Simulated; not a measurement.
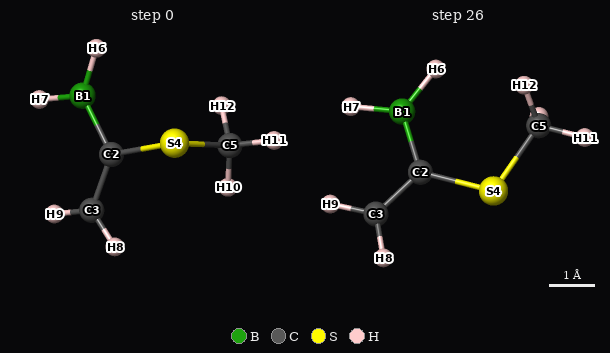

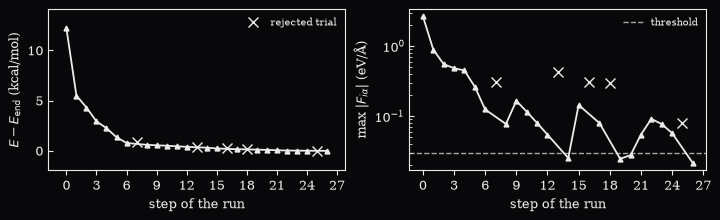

First and last geometry of a relaxation of C₃H₇BS (coarse preliminary run), with the history of the run. Style: ball-and-stick. Shown at a tilt.

The start comes from a force field.

These are results of RKS PBE-D4/def2-SVP, not measurements.

The input:
```yaml
crystal:
  periodic: [false, false, false]
  atoms:
    - {symbol: B, position_ang: [0.312800, 1.768500, 0.279800]}
    - {symbol: C, position_ang: [-0.522900, 0.454200, 0.352700]}
    - {symbol: C, position_ang: [-1.725700, 0.303100, -0.280700]}
    - {symbol: S, position_ang: [0.241600, -0.878100, 1.323400]}
    - {symbol: C, position_ang: [1.087600, -1.611300, -0.090000]}
    - {symbol: H, position_ang: [1.298900, 1.950400, 0.823700]}
    - {symbol: H, position_ang: [-0.138900, 2.721000, -0.354500]}
    - {symbol: H, position_ang: [-2.192600, -0.621200, -0.201800]}
    - {symbol: H, position_ang: [-2.127900, 1.120400, -0.812000]}
    - {symbol: H, position_ang: [0.384800, -1.895900, -0.856400]}
    - {symbol: H, position_ang: [1.620300, -2.505500, 0.295900]}
    - {symbol: H, position_ang: [1.838900, -0.860600, -0.446000]}
basis:
  gaussian: {orbitals: def2-SVP}
hamiltonian: {xc: pbe, dispersion: d4}
relax: {f_tol: 0.03, max_steps: 200}
```

Command:
```bash
dft run in.yaml --threads 4 --pin off --events-out ev --progress --plain --max-ram 10444MiB
```

**Read the history and describe the run.**

It converged. The energy falls by 12.2 kcal/mol in 21 accepted moves (26 points after the start). Largest force component: 2.7 eV/Å at the start, 0.021 eV/Å at the end. The line search rejected the trial steps at points 7, 13, 16, 18, 25 of the run, counted from 0. The forces were under the threshold at step 14 (counted from 0), but the run went on from there. The largest move after the best rigid fit is that of H10, 1.65 Å. By element the largest moves are H 1.65 Å, S 1.37 Å, B 0.59 Å, C 0.55 Å. Near-neighbour distances that change, for instance: B1–H6 1.141 → 1.215 Å, C3–H8 1.039 → 1.105 Å, C3–H9 1.055 → 1.100 Å, C2–S4 1.817 → 1.776 Å. Among the angles between lasting bonds that change: B1–C2–S4 114.7° → 125.2°, C2–S4–C5 94.4° → 104.4°, H8–C3–H9 123.8° → 117.3°. Among other motions, groups turn about C2–S4 by about 90°. The run took 31 s on 4 threads of Arm Neoverse V1 (shared host).

```
step  E − E(0), kcal/mol  largest force component, eV/Å      note
   0                0.00                         2.6839          
   1               -6.70                         0.8951          
   2               -7.89                         0.5542          
   3               -9.27                         0.4848          
   4               -9.95                         0.4498          
   5              -10.85                         0.2641          
   6              -11.42                         0.1251          
   7              -11.37                         0.3030  rejected
   8              -11.60                         0.0774          
   9              -11.65                         0.1660          
  10              -11.69                         0.1162          
  11              -11.75                         0.0800          
  12              -11.80                         0.0547          
  13              -11.78                         0.4294  rejected
  14              -11.89                         0.0254          
  15              -11.97                         0.1447          
  16              -11.97                         0.3047  rejected
  17              -12.04                         0.0800          
  18              -11.99                         0.2935  rejected
  19              -12.08                         0.0247          
  20              -12.11                         0.0278          
  21              -12.14                         0.0546          
  22              -12.17                         0.0918          
  23              -12.18                         0.0772          
  24              -12.20                         0.0574          
  25              -12.18                         0.0788  rejected
  26              -12.21                         0.0214
```
